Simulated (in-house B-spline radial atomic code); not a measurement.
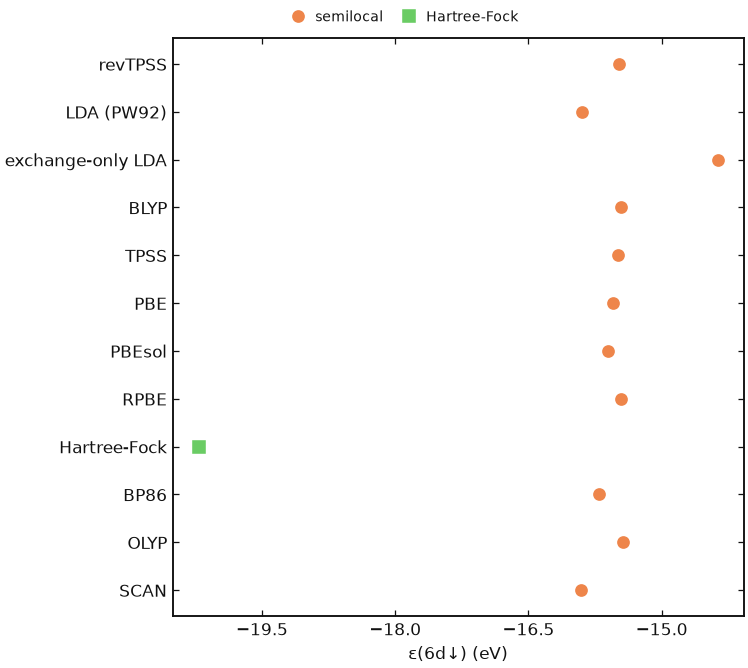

Rg⁺ (Z = 111, 110 electrons); electrons: [Rn] 5f14 6d9 7s1 (high spin). All runs are scalar-relativistic, spin-polarised and spherical, computed with an in-house B-spline radial code (spin-free X2C). Hartree-Fock is the average over the configuration. The plot shows the eigenvalue (eV) of the 6d down orbital by 12 methods.

**Rank the methods.**

The deepest is Hartree-Fock (−20.2) and the shallowest exchange-only LDA (−14.4), a spread of 5.84 eV. In order (eV): Hartree-Fock (−20.2), SCAN (−15.9), LDA (PW92) (−15.9), BP86 (−15.7), PBEsol (−15.6), PBE (−15.5), TPSS (−15.5), revTPSS (−15.5), BLYP (−15.5), RPBE (−15.5), OLYP (−15.4), exchange-only LDA (−14.4). On the whole, exact exchange removes self-interaction and deepens occupied levels.

Cost: 12 timed runs behind this needed 0.43 to 0.8 s of wall time each (median 0.45 s), on one thread (processor not recorded).
